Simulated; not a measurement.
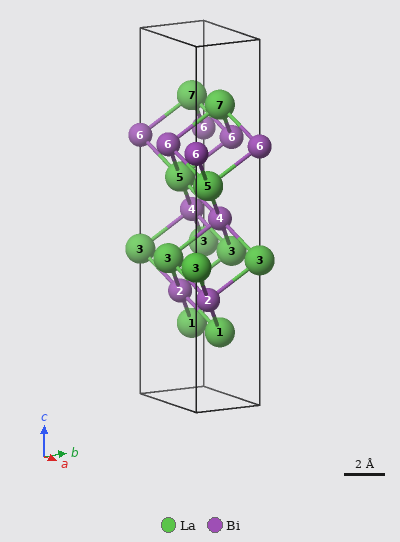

*The input geometry (ball-and-stick view of the 2 × 1 repeat of the cell, with the vacuum cut short, seen slightly off an axis; atoms are numbered from 1 in the order of the input).*

## Single-point calculation of La₄Bi₃

The run: single-point calculation of La₄Bi₃ (slab, 7 atoms in the cell). Method and program: DFT PBE, scalar-relativistic, plane waves, PAW.

It belongs to a series of runs on one base structure; here: smearing: ['fixed', 0].

## The input
```yaml
crystal:
  lattice:
    - [4.7098372198, 0.0, 0.0]
    - [-2.3549186099, 4.07883868, 0.0]
    - [0.0, 0.0, 26.53669796]
  atoms:
    - { symbol: La, position: [0.3333333333, 0.6666666667, 0.2826274773] }
    - { symbol: Bi, position: [0.6666666667, 0.3333333333, 0.3550849849] }
    - { symbol: La, position: [0.0, 0.0, 0.4275424924] }
    - { symbol: Bi, position: [0.3333333333, 0.6666666667, 0.5] }
    - { symbol: La, position: [0.6666666667, 0.3333333333, 0.5724575076] }
    - { symbol: Bi, position: [0.0, 0.0, 0.6449150151] }
    - { symbol: La, position: [0.3333333333, 0.6666666667, 0.7173725227] }
basis:
  ecutwfc: 420
kpoints:
  mp_grid: { grid: [9, 9, 1] }
hamiltonian:
  xc: pbe
scf:
  occupations: { method: fixed }
  max_iter: 65
output:
  forces: true
  stress: true
  eigenvalues: true
efield:
  axis: 3
  dipole_correction: true
  ramp_width: 0.04
```

Launch command:
```bash
dft run input.yaml --threads 2 --pin off --max-ram 5632MiB --backend cpu --events-out ev --progress --plain --runs-dir out
```

## Output
```
Error: inconsistent input (scf.occupations.method, magnetization): a σ = 0 step fill (method: fixed, or a smearing width below the step floor) cannot realise an odd electron count (89) without a locked total moment — the per-k integer fill puts the same N_el/2 bands in each spin channel; set magnetization.spin_polarized: true with magnetization.spin_locking.lock_magnetization: hard and an odd magnetization.initial_magnetization (the unpaired electron then fills one channel), or use a smearing method with a finite width, such as fermi_dirac
```

## What the run reported

```json
{"quantity": "outcome", "value": "refused by the program"}
{"quantity": "hardware", "value": "2 threads of Arm Neoverse V1, 24 GiB of memory available, shared host"}
```

The program refused the input: “inconsistent input (scf.occupations.method, magnetization): a σ = 0 step fill (method: fixed, or a smearing width below the step floor) cannot realise an odd electron count (89) without a locked total moment — the per-k integer fill puts the same N_el/2 bands in each spin channel …”

Time and hardware: the PBE single point behind this (7 atoms in its input) lasted 0.06 s of wall time on 2 threads of Arm Neoverse V1. The machine was shared with other jobs. The program was a development build.
